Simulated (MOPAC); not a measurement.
Single-point calculation, with input and output: C4H12GeS

System: C4H12GeS.
Method: MNDO, closed shell, COSMO solvent dmso (MOPAC 23.2.5).

Some settings of this run were made unusual or wrong on purpose. The geometry comes from this level: GFN2-xTB.

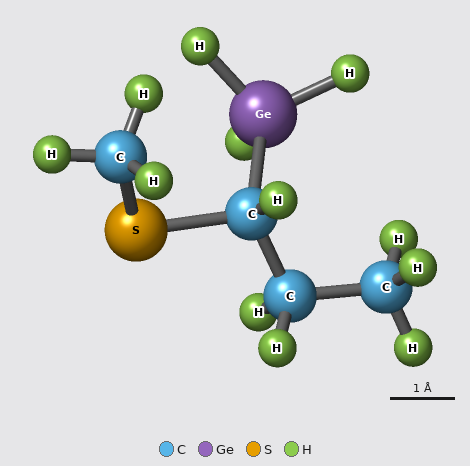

Figure 1. The structure as given in the input (ball-and-stick view, seen at a tilt). Sticks mark near contacts. Bond lengths as drawn: C–C 1.52 Å, C–Ge 1.99 Å, C–H 1.08 to 1.09 Å, C–S 1.81 to 1.84 Å and Ge–H 1.49 to 1.50 Å.

Input (mol.mop)
```
SCFCRT=1 1SCF ITRY=66 EPS=46.8 PL SINGLET MNDO AUX(PRECISION=6) T=10M THREADS=1


C     0.000000  0    0.000000  0    0.000000  0   0   0   0
C     1.522252  1    0.000000  0    0.000000  0   1   0   0
C     1.519543  1  111.445840  1    0.000000  0   2   1   0
Ge    1.987275  1  113.858290  1   61.861570  1   3   2   1
S     1.839773  1  108.861130  1 -179.255330  1   3   2   1
C     1.810945  1   98.991420  1  150.179860  1   5   3   2
H     1.088609  1  110.568980  1   56.098960  1   1   2   3
H     1.090536  1  108.467680  1  121.116250  1   1   7   2
H     1.087200  1  108.518040  1  117.608950  1   1   7   8
H     1.093343  1  109.029690  1   59.426470  1   2   3   5
H     1.093860  1  107.421170  1  118.139530  1   2  10   3
H     1.092146  1  109.591200  1  174.676140  1   3   2  10
H     1.495431  1  110.167320  1  -74.416120  1   4   3  12
H     1.501181  1  106.792590  1 -123.891960  1   4  13   3
H     1.490915  1  107.585990  1 -116.730670  1   4  13  14
H     1.087124  1  109.462110  1  -67.339770  1   6   5   3
H     1.088263  1  110.621850  1 -121.046560  1   6  16   5
H     1.084959  1  110.012200  1 -121.749550  1   6  16  17
```

Run on 1 thread of Arm Neoverse N1, 98 GiB of memory available, shared host.

Launch command:
```bash
mopac mol.mop
```

Log
```
MOPAC v23.2.5
MNDO CALCULATION RESULTS

 *  MNDO       - The MNDO Hamiltonian to be used
 *  SINGLET    - SPIN STATE DEFINED AS A SINGLET
 *  EPS=46.8   - USE COSMO IMPLICIT SOLVATION MODEL
 *  1SCF       - DO 1 SCF AND THEN STOP
 *  THREADS=1  - MULTI-THREADING NOT USED
 *  SCFCRT     - DEFAULT SCF CRITERION REPLACED BY    1.00
 *  ITRY=      - DO A MAXIMUM OF    66 ITERATIONS FOR SCF
 *  AUX        - OUTPUT AUXILIARY INFORMATION
 *  PL         - MONITOR CONVERGENCE IN DENSITY MATRIX
SCFCRT=1 1SCF ITRY=66 EPS=46.8 PL SINGLET MNDO AUX(PRECISION=6) T=10M THREADS=1

  ATOM    CHEMICAL      BOND LENGTH      BOND ANGLE     TWIST ANGLE
 NUMBER    SYMBOL       (ANGSTROMS)      (DEGREES)       (DEGREES)
   (I)                     NA:I           NB:NA:I       NC:NB:NA:I       NA    NB    NC
     1       C          0.00000000       0.0000000       0.0000000        0     0     0
     2       C          1.52225200  *    0.0000000       0.0000000        1     0     0
     3       C          1.51954300  *  111.4458400  *    0.0000000        2     1     0
     4      Ge          1.98727500  *  113.8582900  *   61.8615700  *     3     2     1
     5       S          1.83977300  *  108.8611300  * -179.2553300  *     3     2     1
     6       C          1.81094500  *   98.9914200  *  150.1798600  *     5     3     2
     7       H          1.08860900  *  110.5689800  *   56.0989600  *     1     2     3
     8       H          1.09053600  *  108.4676800  *  121.1162500  *     1     7     2
     9       H          1.08720000  *  108.5180400  *  117.6089500  *     1     7     8
    10       H          1.09334300  *  109.0296900  *   59.4264700  *     2     3     5
    11       H          1.09386000  *  107.4211700  *  118.1395300  *     2    10     3
    12       H          1.09214600  *  109.5912000  *  174.6761400  *     3     2    10
    13       H          1.49543100  *  110.1673200  *  -74.4161200  *     4     3    12
    14       H          1.50118100  *  106.7925900  * -123.8919600  *     4    13     3
    15       H          1.49091500  *  107.5859900  * -116.7306700  *     4    13    14
    16       H          1.08712400  *  109.4621100  *  -67.3397700  *     6     5     3
    17       H          1.08826300  *  110.6218500  * -121.0465600  *     6    16     5
    18       H          1.08495900  *  110.0122000  * -121.7495500  *     6    16    17

          CARTESIAN COORDINATES

    NO.       ATOM           X           Y           Z

     1         C          0.0000      0.0000      0.0000
     2         C          1.5223      0.0000      0.0000
     3         C          2.0778      1.4143      0.0000
     4        Ge          1.5739      2.4759      1.6027
     5         S          3.9156      1.3314     -0.0226
     6         C          4.2576      2.8732     -0.9090
     7         H         -0.3825      0.5685     -0.8459
     8         H         -0.3791      0.4499      0.9182
     9         H         -0.3798     -1.0165     -0.0671
    10         H          1.8920     -0.5282      0.8830
    11         H          1.8955     -0.5318     -0.8800
    12         H          1.7920      1.9201     -0.9248
    13         H          2.5005      3.6387      1.7631
    14         H          0.1823      3.0354      1.5419
    15         H          1.6996      1.6281      2.8226
    16         H          3.9072      2.7867     -1.9345
    17         H          3.7669      3.7035     -0.4050
    18         H          5.3333      3.0136     -0.8947

           Empirical Formula: C4 H12 Ge S  =    18 atoms

      MOLECULAR POINT GROUP   :   C1

 SINGLET STATE CALCULATION

      RHF CALCULATION, NO. OF DOUBLY OCCUPIED LEVELS = 19

  SCF CRITERION =     1.000
 ITERATION   1 PLS= 0.100E+01 0.000E+00 ENERGY     6222.821242 DELTAE 6122.8212425
 ITERATION   2 PLS= 0.115E+01 0.000E+00 ENERGY       46.494229 DELTAE-6176.3270136
 ITERATION   3 PLS= 0.865E-01 0.000E+00 ENERGY       25.005995 DELTAE  -21.4882343
 ITERATION   4 PLS= 0.164E+00 0.000E+00 ENERGY      -77.844861 DELTAE -102.8508553
 ITERATION   5 PLS= 0.155E+00 0.000E+00 ENERGY        5.673614 DELTAE   83.5184747
 ITERATION   6 PLS= 0.119E+00 0.000E+00 ENERGY        2.175614 DELTAE   -3.4979996
 ITERATION   7 PLS= 0.895E-01 0.000E+00 ENERGY       -1.053790 DELTAE   -3.2294041
 ITERATION   8 PLS= 0.546E-01 0.000E+00 ENERGY        0.624406 DELTAE    1.6781962
 ITERATION   9 PLS= 0.165E-01 0.000E+00 ENERGY        0.692880 DELTAE    0.0684735
 ITERATION   1 PLS= 0.727E-02 0.000E+00 ENERGY       -3.957547 DELTAE -103.9575467
 ITERATION   2 PLS= 0.175E-01 0.000E+00 ENERGY       -4.324433 DELTAE   -0.3668867
 ITERATION   3 PLS= 0.749E-02 0.000E+00 ENERGY       -4.425394 DELTAE   -0.1009603
 ITERATION   4 PLS= 0.463E-02 0.000E+00 ENERGY       -4.556710 DELTAE   -0.1313159

 -------------------------------------------------------------------------------
 SCFCRT=1 1SCF ITRY=66 EPS=46.8 PL SINGLET MNDO AUX(PRECISION=6) T=10M THREADS=1

     1SCF WAS SPECIFIED, SO BFGS WAS NOT USED
     SCF FIELD WAS ACHIEVED

                              MNDO CALCULATION

          FINAL HEAT OF FORMATION =         -4.48255 KCAL/MOL =     -18.75499 KJ/MOL
          VAN DER WAALS AREA      =        169.55 SQUARE ANGSTROMS

          DIELECTRIC ENERGY       =         -0.25122 EV
          COSMO AREA              =        169.55 SQUARE ANGSTROMS
          COSMO VOLUME            =        174.94 CUBIC ANGSTROMS

          IONIZATION POTENTIAL    =          9.504409 EV
          HOMO LUMO ENERGIES (EV) =         -9.504  1.435
          NO. OF FILLED LEVELS    =         19
          MOLECULAR WEIGHT        =        164.7888         POINT GROUP:  C1

          MOLECULAR DIMENSIONS (Angstroms)

            Atom       Atom       Distance
            H    18    H     9     7.04030
            H    11    H    14     4.62505
            H    15    H    16     3.56610

          SCF CALCULATIONS        =          2

          WALL-CLOCK TIME         =      0.020 SECONDS
          COMPUTATION TIME        =      0.019 SECONDS

  ATOM    CHEMICAL      BOND LENGTH      BOND ANGLE     TWIST ANGLE
 NUMBER    SYMBOL       (ANGSTROMS)      (DEGREES)       (DEGREES)
   (I)                     NA:I           NB:NA:I       NC:NB:NA:I       NA    NB    NC
     1       C          0.00000000       0.0000000       0.0000000        0     0     0
     2       C          1.52225200  *    0.0000000       0.0000000        1     0     0
     3       C          1.51954300  *  111.4458400  *    0.0000000        2     1     0
     4      Ge          1.98727500  *  113.8582900  *   61.8615700  *     3     2     1
     5       S          1.83977300  *  108.8611300  * -179.2553300  *     3     2     1
     6       C          1.81094500  *   98.9914200  *  150.1798600  *     5     3     2
     7       H          1.08860900  *  110.5689800  *   56.0989600  *     1     2     3
     8       H          1.09053600  *  108.4676800  *  121.1162500  *     1     7     2
     9       H          1.08720000  *  108.5180400  *  117.6089500  *     1     7     8
    10       H          1.09334300  *  109.0296900  *   59.4264700  *     2     3     5
    11       H          1.09386000  *  107.4211700  *  118.1395300  *     2    10     3
    12       H          1.09214600  *  109.5912000  *  174.6761400  *     3     2    10
    13       H          1.49543100  *  110.1673200  *  -74.4161200  *     4     3    12
    14       H          1.50118100  *  106.7925900  * -123.8919600  *     4    13     3
    15       H          1.49091500  *  107.5859900  * -116.7306700  *     4    13    14
    16       H          1.08712400  *  109.4621100  *  -67.3397700  *     6     5     3
    17       H          1.08826300  *  110.6218500  * -121.0465600  *     6    16     5
    18       H          1.08495900  *  110.0122000  * -121.7495500  *     6    16    17

                             CARTESIAN COORDINATES

   1    C        0.000000000     0.000000000     0.000000000
   2    C        1.522252000     0.000000000     0.000000000
   3    C        2.077829693     1.414335305     0.000000000
   4   Ge        1.573941784     2.475869280     1.602655460
   5    S        3.915594120     1.331421927    -0.022626862
   6    C        4.257574080     2.873151364    -0.908991259
   7    H       -0.382466240     0.568474777    -0.845946546
   8    H       -0.379095708     0.449865688     0.918246195
   9    H       -0.379755680    -1.016510475    -0.067051611
  10    H        1.891964087    -0.528241565     0.882990791
  11    H        1.895521796    -0.531838606    -0.879969918
  12    H        1.791986770     1.920064583    -0.924832204
  13    H        2.500466591     3.638682887     1.763061734
  14    H        0.182252281     3.035380833     1.541897384
  15    H        1.699629263     1.628117709     2.822633931
  16    H        3.907246426     2.786746315    -1.934487867
  17    H        3.766854675     3.703513894    -0.404998312
  18    H        5.333310721     3.013588761    -0.894706652

           Empirical Formula: C4 H12 Ge S  =    18 atoms

      MOLECULAR POINT GROUP   :   C1

                  EIGENVALUES
 -38.25819 -31.74410 -28.81379 -23.10982 -19.32144 -16.83467 -15.41842 -15.17609
 -14.70109 -14.47571 -14.29718 -13.44787 -12.87414 -12.54553 -12.30445 -12.12633
 -11.86607 -11.26920  -9.50441   1.43523   1.72963   1.93276   2.13148   2.20763
   2.31171   3.57397   3.76174   4.01230   4.05717   4.23050   4.37643   4.62234
   5.10945   5.40523   5.68670   5.86685

              NET ATOMIC CHARGES AND DIPOLE CONTRIBUTIONS

  ATOM NO.   TYPE          CHARGE      No. of ELECS.   s-Pop       p-Pop
    1          C           0.023067        3.9769     1.21094     2.76599
    2          C           0.006278        3.9937     1.20479     2.78893
    3          C          -0.497009        4.4970     1.31479     3.18222
    4         Ge           1.728557        2.2714     0.82786     1.44358
    5          S          -0.078399        6.0784     1.85238     4.22602
    6          C          -0.016922        4.0169     1.24502     2.77191
    7          H           0.001351        0.9986     0.99865
    8          H          -0.008911        1.0089     1.00891
    9          H           0.004564        0.9954     0.99544
   10          H           0.009956        0.9900     0.99004
   11          H           0.012338        0.9877     0.98766
   12          H           0.047321        0.9527     0.95268
   13          H          -0.432738        1.4327     1.43274
   14          H          -0.427036        1.4270     1.42704
   15          H          -0.432525        1.4325     1.43253
   16          H           0.018164        0.9818     0.98184
   17          H           0.014580        0.9854     0.98542
   18          H           0.027366        0.9726     0.97263
 DIPOLE           X         Y         Z       TOTAL
 POINT-CHG.    -0.848     0.514     0.116     0.998
 HYBRID        -0.688     0.729    -1.248     1.600
 SUM           -1.536     1.243    -1.131     2.277

          ATOMIC ORBITAL ELECTRON POPULATIONS

     Atom    s        px        py        pz
    1  C   1.21094   0.91791   0.92978   0.91831
    2  C   1.20479   0.94158   0.90750   0.93985
    3  C   1.31479   0.92751   1.07125   1.18345
    4 Ge   0.82786   0.47994   0.48252   0.48112
    5  S   1.85238   1.09141   1.35999   1.77462
    6  C   1.24502   0.95182   0.89221   0.92787
    7  H   0.99865
    8  H   1.00891
    9  H   0.99544
   10  H   0.99004
   11  H   0.98766
   12  H   0.95268
   13  H   1.43274
   14  H   1.42704
   15  H   1.43253
   16  H   0.98184
   17  H   0.98542
   18  H   0.97263

 *                    *
 * JOB ENDED NORMALLY *
 *                    *

 TOTAL JOB TIME:             0.03 SECONDS

 == MOPAC DONE ==
```

Outcome

```csv
quantity,value
outcome,converged
heat of formation,−4.48 kcal/mol
basis functions,36
HOMO,−9.50 eV
LUMO,1.44 eV
dipole moment,2.28 D
peak memory,0.074 GiB
```

Diagnosis

Some settings of this run were drawn to be unusual or wrong. It converged; results that depend on the unusual settings are not reference values. MOPAC's energies along a path are heats of formation.
